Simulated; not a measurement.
# Atomic motion in the optical modes of Sc₂C

A single layer of Sc₂C with a hexagonal cell, 2.4 Å from its lowest to its highest nuclei. The arrows show how the atoms move in two of the vibrations at the zone centre; half a period later all arrows turn round. Modes computed with LDA by linear response (a plane-wave cutoff of 420 eV and 12 × 12 × 1 k-points).

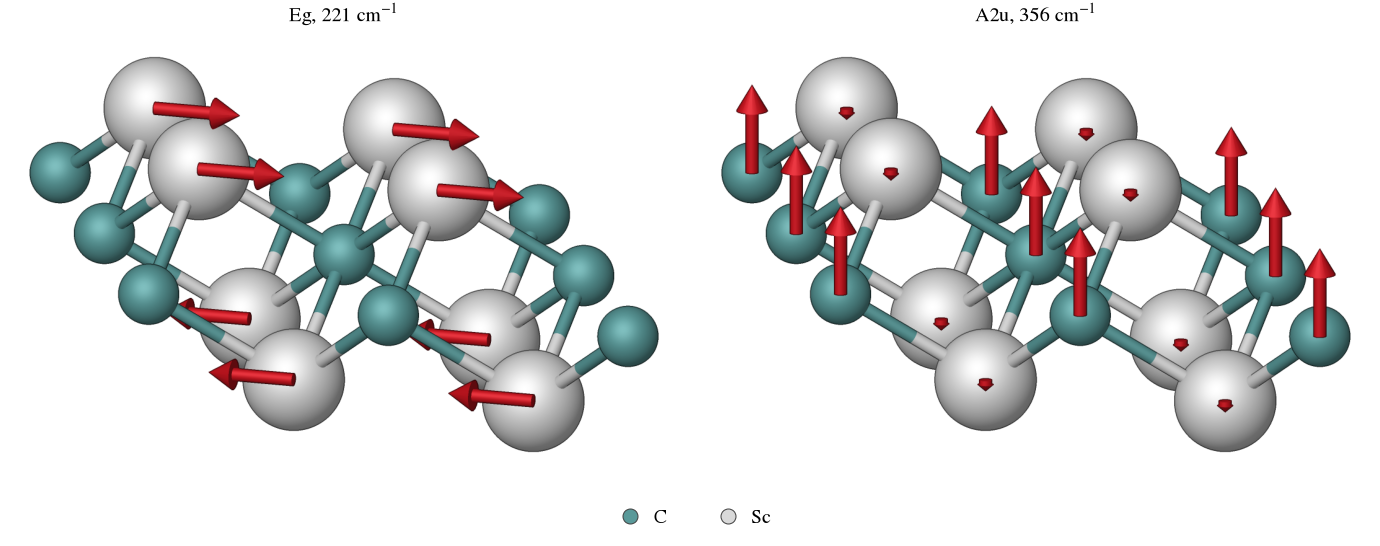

The Eg mode at 221 cm⁻¹ is twofold, so the motion can also point elsewhere; in it the C atom stays at rest and the Sc atoms move. The A2u mode at 356 cm⁻¹: C has 88 % of the kinetic energy.

Run time: 79 s on 2 threads of Arm Neoverse V1, shared host (DFPT phonons, LDA, Sc2C, 3 atoms, k-mesh 12×12×1, cutoff 420 eV).
